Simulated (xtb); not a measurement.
**Geometry relaxation, with input and output: CH7OPSi (part 1 of 5)**

CH7OPSi, computed with GFN2-xTB (xtb 6.7.1).

The geometry: force field.

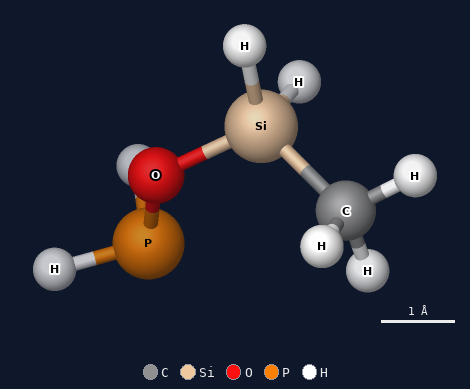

Figure 1. The starting structure (ball-and-stick view, seen at a tilt). Bond lengths as drawn: C–H 1.11 to 1.13 Å, C–Si 1.79 Å, H–P 1.35 to 1.43 Å, H–Si 1.46 to 1.53 Å, O–P 1.64 Å and O–Si 1.64 Å.

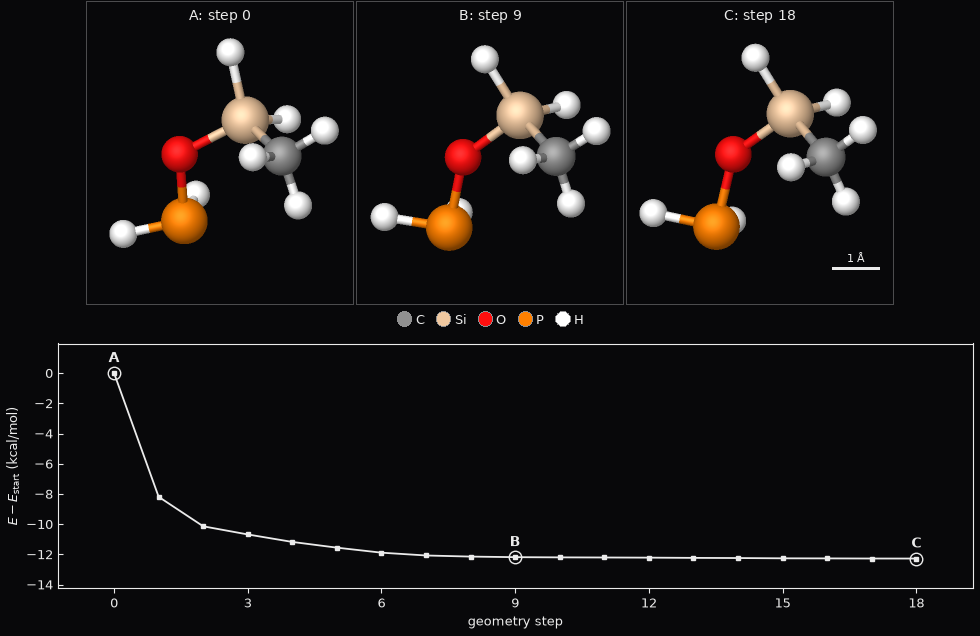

Figure 2. Frames of the relaxation (ball-and-stick view, seen at a tilt) above the curves, on which the letters mark them (steps are counted from 0).

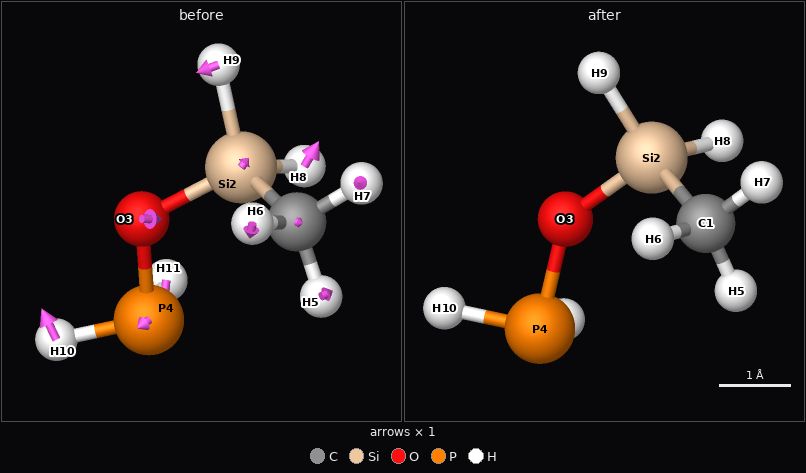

Figure 3. Before (left) and after (right) the relaxation, at one scale (ball-and-stick view, seen at a tilt). The pink arrows give the displacements, at true length. The atom that moves furthest after the best rigid fit is H11 (0.56 Å). By element the largest moves are H 0.56 Å, O 0.39 Å, P 0.24 Å, Si 0.17 Å, C 0.10 Å. Among the contacts that change: C1–Si2 1.788 → 1.895 Å, Si2–H9 1.526 → 1.458 Å, P4–H10 1.347 → 1.406 Å, C1–H6 1.127 → 1.088 Å. Among the angles that change: Si2–O3–P4 117.5° → 140.0°, O3–Si2–H9 107.7° → 99.3°, O3–P4–H10 100.7° → 93.9°. After 18 geometry steps the energy has fallen by 12.3 kcal/mol. (Atoms are counted from 1 in the order of the input.)

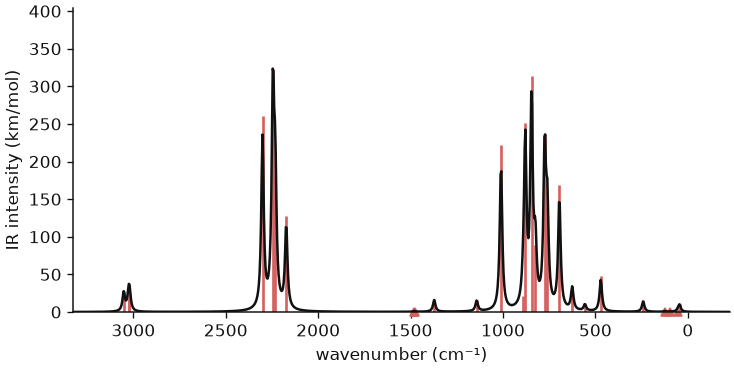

Figure 4. Harmonic infrared spectrum, unscaled: sticks (degenerate modes added up, dark ones marked on the axis) with a Lorentzian envelope of 16 cm⁻¹ full width, scaled to the tallest stick. 27 modes from 45 to 3052 cm⁻¹, none imaginary. The strongest line is at 2245 cm⁻¹ (324 km/mol).

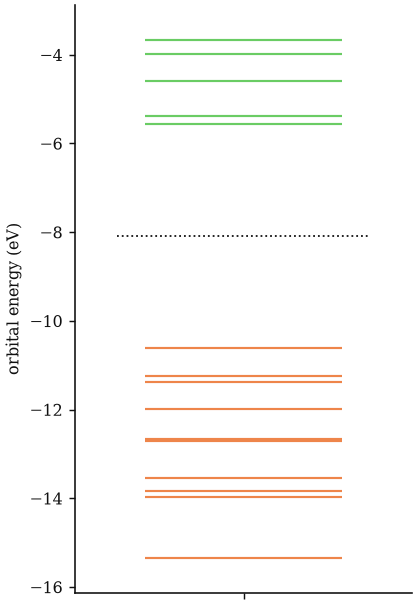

Figure 5. Orbital energies near the frontier; the dotted line parts filled from empty levels, and levels within 0.02 eV of each other stand side by side. Highest filled −10.61 eV, lowest empty −5.57 eV, 5.04 eV apart.

These pictures come from the run below.

### Input (input.sdf)
```

     RDKit          3D

 11 10  0  0  0  0  0  0  0  0999 V2000
   -1.2365    1.1300   -0.0517 C   0  0  0  0  0  0  0  0  0  0  0  0
   -0.4013   -0.2632    0.6953 Si  0  0  0  0  0  4  0  0  0  0  0  0
    1.2152   -0.2547    0.4311 O   0  0  0  0  0  0  0  0  0  0  0  0
    1.7407   -0.6995   -1.0554 P   0  0  0  0  0  0  0  0  0  0  0  0
   -1.1994    1.1598   -1.1722 H   0  0  0  0  0  0  0  0  0  0  0  0
   -0.8776    2.1404    0.2951 H   0  0  0  0  0  0  0  0  0  0  0  0
   -2.3231    1.1551    0.1914 H   0  0  0  0  0  0  0  0  0  0  0  0
   -0.9559   -1.5215    0.2144 H   0  0  0  0  0  0  0  0  0  0  0  0
   -0.6263   -0.2091    2.2039 H   0  0  0  0  0  0  0  0  0  0  0  0
    3.0727   -0.5807   -0.8949 H   0  0  0  0  0  0  0  0  0  0  0  0
    1.6570   -2.1137   -0.8365 H   0  0  0  0  0  0  0  0  0  0  0  0
  2  1  1  0
  3  2  1  0
  4  3  1  0
  5  1  1  0
  6  1  1  0
  7  1  1  0
  8  2  1  0
  9  2  1  0
 10  4  1  0
 11  4  1  0
M  END
$$$$
```

Run as:
```bash
xtb input.sdf --gfn2 --ohess --json --parallel 1 | tee out.txt
```

### Log
```
* xtb version 6.7.1
   ID    Z sym.   atoms
    1    6 C      1
    2   14 Si     2
    3    8 O      3
    4   15 P      4
    5    1 H      5-11

           -------------------------------------------------
          |                Calculation Setup                |
           -------------------------------------------------

          program call               : xtb input.sdf --gfn2 --ohess --json --parallel 1
          coordinate file            : input.sdf
          omp threads                :                     1

           -------------------------------------------------
          |                 G F N 2 - x T B                 |
           -------------------------------------------------

      * Hamiltonian:
        H0-scaling (s, p, d)           1.850000    2.230000    2.230000
        zeta-weighting                 0.500000
      * Dispersion:
        s8                             2.700000
        a1                             0.520000
        a2                             5.000000
        s9                             5.000000
      * Repulsion:
        kExp                           1.500000    1.000000
        rExp                           1.000000
      * Coulomb:
        alpha                          2.000000
        third order                    shell-resolved
        anisotropic                    true
        a3                             3.000000
        a5                             4.000000
        cn-shift                       1.200000
        cn-exp                         4.000000
        max-rad                        5.000000

          ...................................................
          :                      SETUP                      :
          :.................................................:
          :  # basis functions                  35          :
          :  # atomic orbitals                  33          :
          :  # shells                           17          :
          :  # electrons                        26          :
          :  max. iterations                   250          :
          :  Hamiltonian                  GFN2-xTB          :
          :  restarted?                      false          :
          :  GBSA solvation                  false          :
          :  PC potential                    false          :
          :  electronic temp.          300.0000000     K    :
          :  accuracy                    1.0000000          :
          :  -> integral cutoff          0.2500000E+02      :
          :  -> integral neglect         0.1000000E-07      :
          :  -> SCF convergence          0.1000000E-05 Eh   :
          :  -> wf. convergence          0.1000000E-03 e    :
          :  Broyden damping             0.4000000          :
          :  net charge                          0          :
          :  unpaired electrons                  0          :
          ...................................................

 iter      E             dE          RMSdq      gap      omega  full diag
   1    -14.0947993 -0.140948E+02  0.755E+00    5.07       0.0  T
   2    -14.1807356 -0.859363E-01  0.430E+00    4.91       1.0  T
   3    -14.1828664 -0.213083E-02  0.277E+00    5.10       1.0  T
   4    -14.1890552 -0.618877E-02  0.154E+00    5.05       1.0  T
   5    -14.1879321  0.112313E-02  0.878E-01    5.06       1.0  T
   6    -14.1893749 -0.144283E-02  0.257E-01    5.02       1.0  T
   7    -14.1893749 -0.428125E-07  0.651E-02    5.02       1.0  T
   8    -14.1893797 -0.475557E-05  0.210E-02    5.02       1.4  T
   9    -14.1893796  0.479637E-07  0.115E-02    5.02       2.6  T
  10    -14.1893799 -0.295410E-06  0.363E-03    5.02       8.3  T
  11    -14.1893799 -0.714085E-08  0.125E-03    5.02      24.1  T
  12    -14.1893799 -0.208367E-10  0.321E-04    5.02      93.8  T
  13    -14.1893799 -0.290846E-09  0.105E-04    5.02     287.1  T

   *** convergence criteria satisfied after 13 iterations ***

         #    Occupation            Energy/Eh            Energy/eV
      -------------------------------------------------------------
         1        2.0000           -0.7746707             -21.0799
       ...           ...                  ...                  ...
         7        2.0000           -0.5036880             -13.7060
         8        2.0000           -0.4717120             -12.8359
         9        2.0000           -0.4657811             -12.6745
        10        2.0000           -0.4481308             -12.1943
        11        2.0000           -0.4245436             -11.5524
        12        2.0000           -0.4200143             -11.4292
        13        2.0000           -0.3880341             -10.5589 (HOMO)
        14                         -0.2034744              -5.5368 (LUMO)
        15                         -0.1893517              -5.1525
        16                         -0.1489827              -4.0540
        17                         -0.1446029              -3.9348
        18                         -0.1390673              -3.7842
       ...                                ...                  ...
        33                          1.1503988              31.3039
      -------------------------------------------------------------
                  HL-Gap            0.1845596 Eh            5.0221 eV
             Fermi-level           -0.2957543 Eh           -8.0479 eV

 SCC (total)                   0 d,  0 h,  0 min,  0.009 sec
 SCC setup                      ...        0 min,  0.000 sec (  1.070%)
 Dispersion                     ...        0 min,  0.000 sec (  0.629%)
 classical contributions        ...        0 min,  0.000 sec (  0.131%)
 integral evaluation            ...        0 min,  0.001 sec ( 12.195%)
 iterations                     ...        0 min,  0.005 sec ( 59.327%)
 molecular gradient             ...        0 min,  0.002 sec ( 25.367%)
 printout                       ...        0 min,  0.000 sec (  0.939%)

         :::::::::::::::::::::::::::::::::::::::::::::::::::::
         ::                     SUMMARY                     ::
         :::::::::::::::::::::::::::::::::::::::::::::::::::::
         :: total energy             -14.068577256160 Eh    ::
         :: gradient norm              0.121429878282 Eh/a0 ::
         :: HOMO-LUMO gap              5.022122658128 eV    ::
         ::.................................................::
         :: SCC energy               -14.189373061444 Eh    ::
         :: -> isotropic ES            0.041439074690 Eh    ::
         :: -> anisotropic ES         -0.004533403106 Eh    ::
         :: -> anisotropic XC          0.004928432145 Eh    ::
         :: -> dispersion             -0.006669693121 Eh    ::
         :: repulsion energy           0.120795805284 Eh    ::
         :: add. restraining           0.000000000000 Eh    ::
         :: total charge               0.000000000000 e     ::
         :::::::::::::::::::::::::::::::::::::::::::::::::::::

      -----------------------------------------------------------
     |                   =====================                   |
     |                        A N C O P T                        |
     |                   =====================                   |
     |               Approximate Normal Coordinate               |
     |                Rational Function Optimizer                |
      -----------------------------------------------------------

          ...................................................
          :                      SETUP                      :
          :.................................................:
          :   optimization level            normal          :
          :   max. optcycles                   200          :
          :   ANC micro-cycles                  20          :
          :   degrees of freedom                27          :
          :.................................................:
          :   RF solver                   davidson          :
          :   write xtbopt.log                true          :
          :   linear?                        false          :
          :   energy convergence         0.5000000E-05 Eh   :
          :   grad. convergence          0.1000000E-02 Eh/α :
          :   maximum RF displ.          1.0000000          :
          :   Hlow (freq-cutoff)         0.1000000E-01      :
          :   Hmax (freq-cutoff)         5.0000000          :
          :   S6 in model hess.         20.0000000          :
          ...................................................

generating ANC from exact Hessian ...
Using Lindh-Hessian (1995)
 Shifting diagonal of input Hessian by    7.2938880483689938E-003
 Lowest  eigenvalues of input Hessian
    0.000000    0.000000    0.000000    0.000000    0.000000    0.000000
    0.010000    0.012215    0.014947    0.019170    0.025300    0.027533
    0.030534    0.040481    0.047926    0.061264    0.062851    0.068277
 Highest eigenvalues
    0.843366    0.955072    0.975962    1.109516    1.302142    1.795446

........................................................................
.............................. CYCLE    1 ..............................
........................................................................

 iter      E             dE          RMSdq      gap      omega  full diag
   1    -14.1893799 -0.141894E+02  0.267E-05    5.02       0.0  T
   2    -14.1893799 -0.127898E-11  0.135E-05    5.02    2228.1  T
   3    -14.1893799 -0.236255E-12  0.934E-06    5.02    3226.9  T
     SCC iter.                  ...        0 min,  0.002 sec
     gradient                   ...        0 min,  0.002 sec
 * total energy  :   -14.0685773 Eh     change       -0.1642952E-10 Eh
   gradient norm :     0.1214299 Eh/α   predicted     0.0000000E+00 (-100.00%)
   displ. norm   :     0.3326577 α      lambda       -0.2002761E-01
   maximum displ.:     0.1747629 α      in ANC's #5, #7, #9, ...

........................................................................
.............................. CYCLE    2 ..............................
........................................................................
```

The xtb run behind this (11 atoms in its input) needed 0.59 s on one thread of Arm Neoverse N1. The host was shared with other jobs, which can slow a run.
